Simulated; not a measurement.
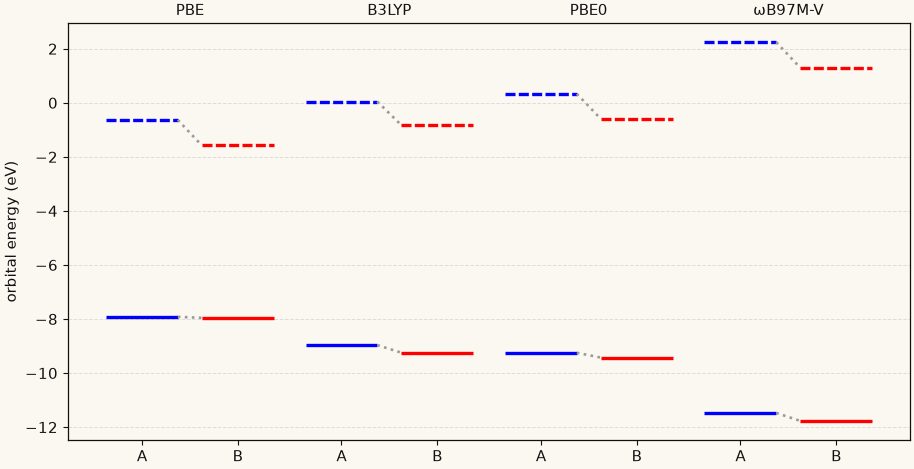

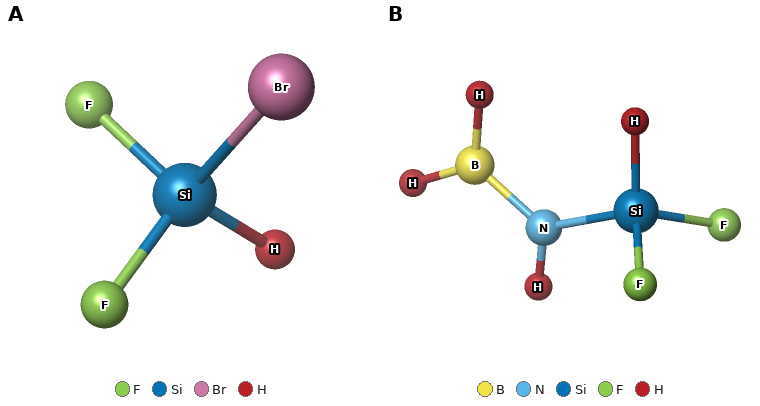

One change: A, SiHBrF₂ (SMILES F[SiH](F)Br), becomes B, BSiNH₄F₂ (SMILES BN[SiH](F)F). Br on Si is replaced by BNH₃ (bound through N). HOMO (solid) and LUMO (dashed) computed in def2-TZVPP at PBE0-D4/def2-TZVP geometries, both minima by their frequencies, gas phase. Empty levels above zero depend strongly on the basis.

Q: What does the change do to HOMO and LUMO?

A: PBE: the HOMO falls by 0.04 eV, the LUMO falls by 0.94 eV, and the separation goes from 7.29 to 6.38 eV. B3LYP: the HOMO falls by 0.28 eV, the LUMO falls by 0.87 eV, and the separation goes from 9.01 to 8.42 eV. PBE0: the HOMO falls by 0.18 eV, the LUMO falls by 0.92 eV, and the separation goes from 9.58 to 8.83 eV. ωB97M-V: the HOMO falls by 0.29 eV, the LUMO falls by 0.95 eV, and the separation goes from 13.72 to 13.07 eV.

Q: Do the functionals agree on the effect?

A: They agree on the direction for both levels; the HOMO shift lies between −0.29 and −0.04 eV and the LUMO shift between −0.95 and −0.87 eV, while the separations themselves differ by up to 6.7 eV between functionals.

Note: one conformer of each flexible molecule.
